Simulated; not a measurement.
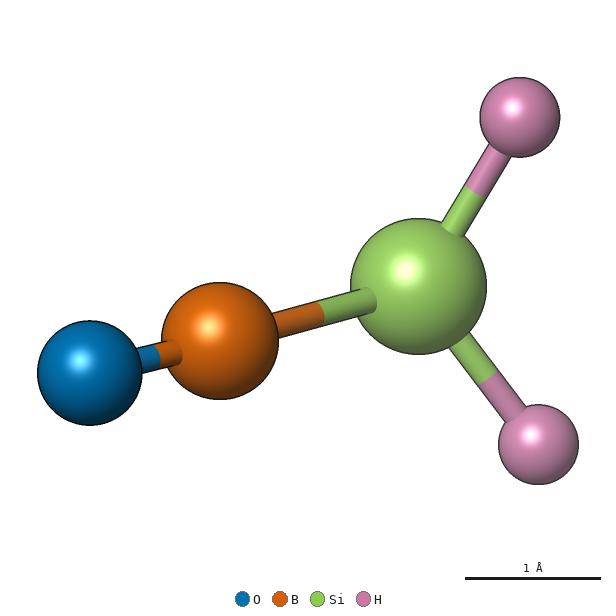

A ball-and-stick model of a molecule. Every bond is drawn as one stick, whatever its order.

The species is neutral and a spin doublet. The geometry was computed by an optimisation with PBE-D4/def2-SVP. No frequency run is at hand to confirm it as a minimum.

What does the picture show?

It has 5 atoms: 1 boron, 2 hydrogen, 1 oxygen and 1 silicon (BH2OSi). It is an open-shell species. Coordination, clear cases only: 1 B linear.

The calculation behind this (5 atoms in its input) took 8 s of wall time on 2 threads of Arm Neoverse V1. The host was shared with other jobs. The program was a development build.
